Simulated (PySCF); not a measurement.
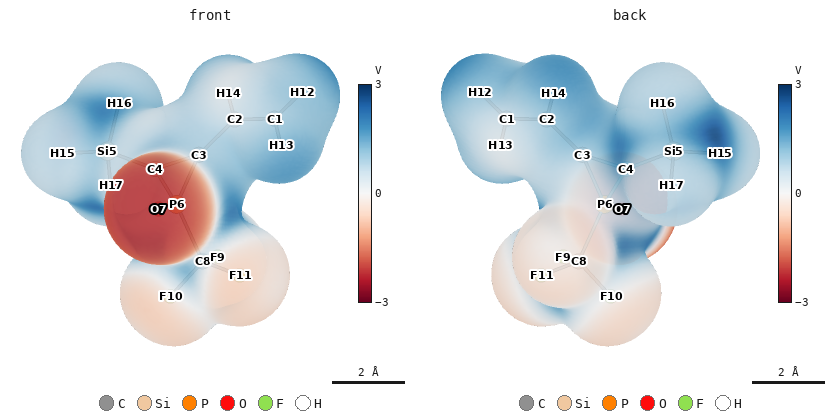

C$_{5}$H$_{6}$F$_{3}$OPSi. The electrostatic potential painted on the density surface at 0.004 e/bohr³, seen from the front and from behind; red is negative and blue positive.

Geometry: GFN2-xTB.

The calculation used PySCF, PBE0/pcSseg-1, SCF density, gas phase, non-relativistic.

```json
{"atom": "C", "x (Å)": "2.6293", "y (Å)": "-1.0506", "z (Å)": "0.7746"}
{"atom": "C", "x (Å)": "1.3318", "y (Å)": "-1.3325", "z (Å)": "0.6785"}
{"atom": "C", "x (Å)": "0.4254", "y (Å)": "-0.5005", "z (Å)": "-0.0337"}
{"atom": "C", "x (Å)": "-0.8809", "y (Å)": "-0.3878", "z (Å)": "-0.4064"}
{"atom": "Si", "x (Å)": "-2.5145", "y (Å)": "-1.2964", "z (Å)": "-0.2604"}
{"atom": "P", "x (Å)": "0.1568", "y (Å)": "0.9133", "z (Å)": "-1.0824"}
{"atom": "O", "x (Å)": "0.5332", "y (Å)": "1.1977", "z (Å)": "-2.4695"}
{"atom": "C", "x (Å)": "-0.0416", "y (Å)": "2.4573", "z (Å)": "-0.0301"}
{"atom": "F", "x (Å)": "-0.4115", "y (Å)": "2.1741", "z (Å)": "1.2204"}
{"atom": "F", "x (Å)": "-0.9614", "y (Å)": "3.2718", "z (Å)": "-0.5468"}
{"atom": "F", "x (Å)": "1.1064", "y (Å)": "3.1348", "z (Å)": "0.0353"}
{"atom": "H", "x (Å)": "3.3139", "y (Å)": "-1.6816", "z (Å)": "1.3138"}
{"atom": "H", "x (Å)": "3.0394", "y (Å)": "-0.1694", "z (Å)": "0.3058"}
{"atom": "H", "x (Å)": "0.9002", "y (Å)": "-2.2095", "z (Å)": "1.1446"}
{"atom": "H", "x (Å)": "-3.1222", "y (Å)": "-1.3186", "z (Å)": "-1.5874"}
{"atom": "H", "x (Å)": "-2.2005", "y (Å)": "-2.6410", "z (Å)": "0.2226"}
{"atom": "H", "x (Å)": "-3.3107", "y (Å)": "-0.5491", "z (Å)": "0.7112"}
```

> Describe the electrostatic potential map.

The most negative region (about −2.1 V, or −48 kcal/mol for a unit charge) lies over O7, the most positive (about +2.4 V, or +55 kcal/mol for a unit charge) over Si5. O7 is a likely acceptor of a hydrogen bond.

Cost: the PBE0/pcSseg-1 NMR shielding run behind this (17 atoms in its input) took 2.6 min of wall time on one thread (processor not recorded).
